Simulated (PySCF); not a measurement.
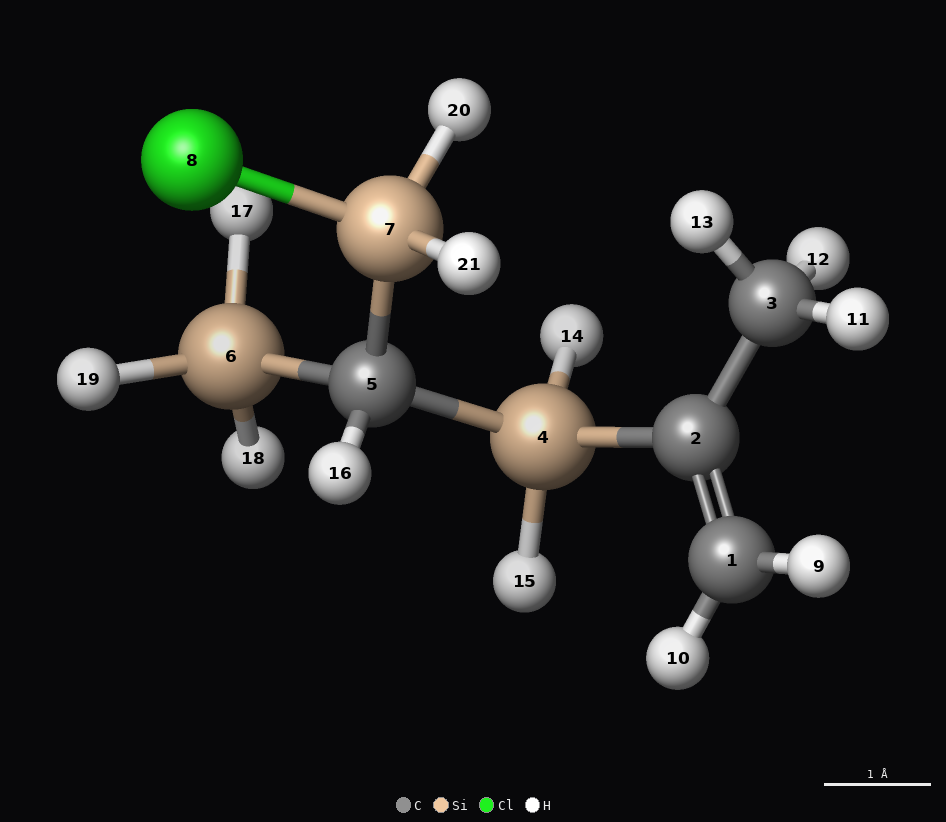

The atoms are numbered. Computed geometry: PBE0-D3(BJ)/def2-SVP optimisation. No frequency run is at hand to confirm it as a minimum.

What are the angles C1–C2–Si4, C2–C1–H10, C2–C3–H11, C2–C3–H12, C2–C3–H13, C2–Si4–H15, Si4–C5–Si7, C5–Si7–Cl8, C5–Si7–H20, Si7–C5–H16, Cl8–Si7–H20, Cl8–Si7–H21?

| angle | degrees |
| --- | --- |
| C1–C2–Si4 | 118.4 |
| C2–C1–H10 | 122.1 |
| C2–C3–H11 | 111.7 |
| C2–C3–H12 | 110.9 |
| C2–C3–H13 | 112.0 |
| C2–Si4–H15 | 109.1 |
| Si4–C5–Si7 | 113.4 |
| C5–Si7–Cl8 | 109.7 |
| C5–Si7–H20 | 110.8 |
| Si7–C5–H16 | 106.9 |
| Cl8–Si7–H20 | 107.2 |
| Cl8–Si7–H21 | 107.1 |

The PBE0-D3(BJ)/def2-SVP geometry optimisation behind this (21 atoms in its input) took 8.7 min of wall time on one thread (processor not recorded).
